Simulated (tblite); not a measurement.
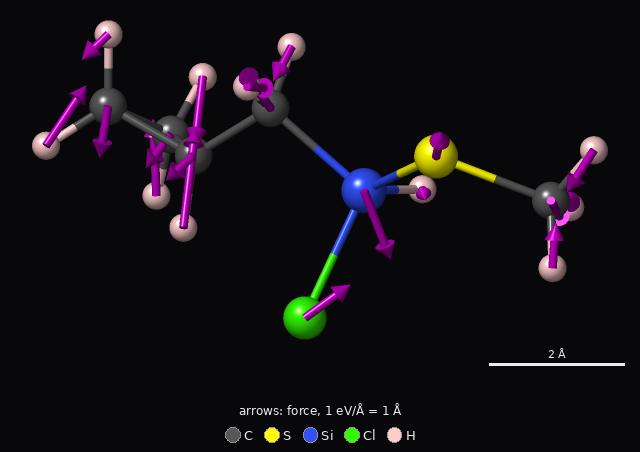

Starting geometry of C5H11ClSSi with the computed forces as purple arrows. The picture is a ball-and-stick view, seen at a tilt.

The calculation used GFN2-xTB geometry optimisation, gas phase (tblite). 

> What follows when this structure is relaxed?

It isn't relaxed: the largest force vector, on an H atom, is 1.58 eV/Å. The final displacements have little in common with the starting forces (cosine between the two patterns 0.19). After 109 geometry steps the energy has fallen by 13.9 kcal/mol. The S atom moves most after the best rigid fit: 0.79 Å. By element the largest moves are S 0.79 Å, Cl 0.78 Å, H 0.68 Å, C 0.38 Å, Si 0.17 Å. Near-neighbour distances that change, for instance: Cl–Si 2.095 → 2.026 Å, C–H 1.132 → 1.083 Å, C–H 1.110 → 1.079 Å, C–Si 1.869 → 1.895 Å. Among the angles between lasting bonds that change: C–S–Si 112.2° → 99.9°, C–C–H 112.5° → 118.9°, H–C–H 119.9° → 113.7°. Among other motions, torsion angles change about C–S by about 40°, S–Si by about 35°, C–Si by about 25°. Cost: 1.1 s on 1 thread of Arm Neoverse V2, on a shared host.
